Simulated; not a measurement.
**Run report: C$_{4}$H$_{5}$N, single-point calculation**

- system: C$_{4}$H$_{5}$N (trans-Crotononitrile)
- method: MP2/aug-cc-pVDZ, RHF

The geometry comes from this level: PBE0-D4/def2-TZVP.

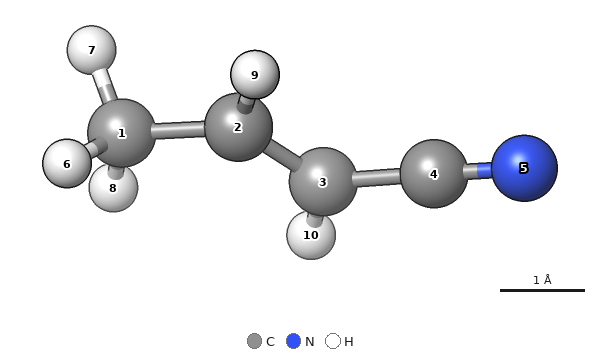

*The structure (ball-and-stick view, seen at a tilt; atoms are numbered from 1 in the order of the input).*

Bond lengths as drawn: C–C 1.33 to 1.48 Å, C–H 1.09 Å and C–N 1.15 Å.

Input file
```yaml
crystal:
  periodic: [false, false, false]
  atoms:
    - {symbol: C, position_ang: [-0.671820, -1.304830, 0.459770]}
    - {symbol: C, position_ang: [-0.394790, 0.111030, 0.117550]}
    - {symbol: C, position_ang: [0.766730, 0.556490, -0.362690]}
    - {symbol: C, position_ang: [0.990080, 1.923780, -0.677640]}
    - {symbol: "N", position_ang: [1.190610, 3.028220, -0.938870]}
    - {symbol: H, position_ang: [-0.953280, -1.396560, 1.513360]}
    - {symbol: H, position_ang: [-1.519710, -1.680820, -0.121100]}
    - {symbol: H, position_ang: [0.190730, -1.945580, 0.272300]}
    - {symbol: H, position_ang: [-1.198750, 0.826070, 0.272020]}
    - {symbol: H, position_ang: [1.600210, -0.117820, -0.534690]}
basis:
  gaussian:
    orbitals: aug-cc-pVDZ
    fitting: {mean_field: def2-universal-jkfit, correlation: cc-pVTZ-rifit}
total_charge: 0
correlation:
  method: mp2
```

Launch command:
```bash
dft run run.yaml --threads 1 --pin off --max-ram 3480MiB --events-out events.jsonl --progress --plain --runs-dir runs
```

Log
```
Functional definition: HF
  name "HF"
  exchange = exact_x
  correlation = 0
467 factors; integrals over basis functions are off by at most 2.5e-1 eV
mean field evaluation 1: about -5678.8478 eV, gradient 3.6e1 eV
mean field evaluation 2: about -5681.7074 eV, gradient 2.1e1 eV
mean field evaluation 4: about -5682.6461 eV, gradient 1.9e0 eV
mean field evaluation 8: about -5682.6575 eV, gradient 1.5e-6 eV
mean field -5682.65750951 eV, -208.8338116309 hartree, gradient 1.5e-6 eV, S^2 0.000000; 0 other end points of the search recorded, 0 dependent functions left out; unrestricted orbitals would lower it
5 core orbitals not correlated: weight in the atoms' cores, before any rotation towards them, 1.000 or more for the frozen orbitals, at most 0.000 for the correlated occupied ones
555 factors; their error is unknown
reference -5682.65750951 eV, -208.8338116309 hartree; 13, 13 occupied and 142, 142 virtual orbitals, 555 factors
second order -19.20371469 eV of doubles, -0.00000000 eV of singles
Total energy: -5701.86122420 eV, -209.5395351291 hartree
```

Summary

```tsv
quantity	value
outcome	converged
total energy	−209.539535 hartree
SCF energy	−208.833812 hartree
MP2 energy	−209.539535 hartree
correlation energy	−0.705723 hartree
basis functions	160
SCF solution under orbital rotations	stable within restricted orbitals
hardware	1 thread of Arm Neoverse V2, 24 GiB of memory available, shared host
wall time	1.5 s
peak memory	0.18 GiB
```
